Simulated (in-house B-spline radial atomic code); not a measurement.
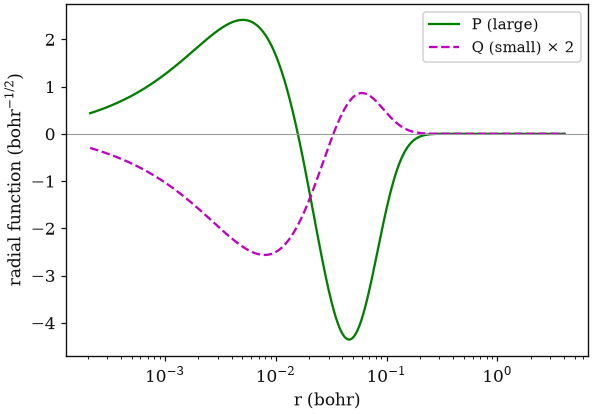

System: the Am¹⁶⁺ ion, configuration [He] 2s1 2p6 3s2 3p6 3d10 4s2 4p6 4d10 4f14 5s2 5p6 5d10 6s2. Computed with an in-house B-spline radial code: Dirac-Hartree-Fock, average of configuration, Fermi nucleus, basis-set limit.

The plot shows the large and small radial components of one occupied spinor.

> Which spinor (n, l, j) is it?

It is 2s1/2. The spinor has κ = −1: the large component has l = 0 and 1 radial node, the small one has l = 1. The small component carries 3.3 % of the norm; ⟨r⟩ = 0.0537 bohr and the eigenvalue is −24.63 keV. The nodes of P give n − l − 1 and its extent picks the shell; Q has as many nodes as P for κ < 0 and one more for κ > 0.

The calculation behind this took 1.3 s on one thread (processor not recorded).
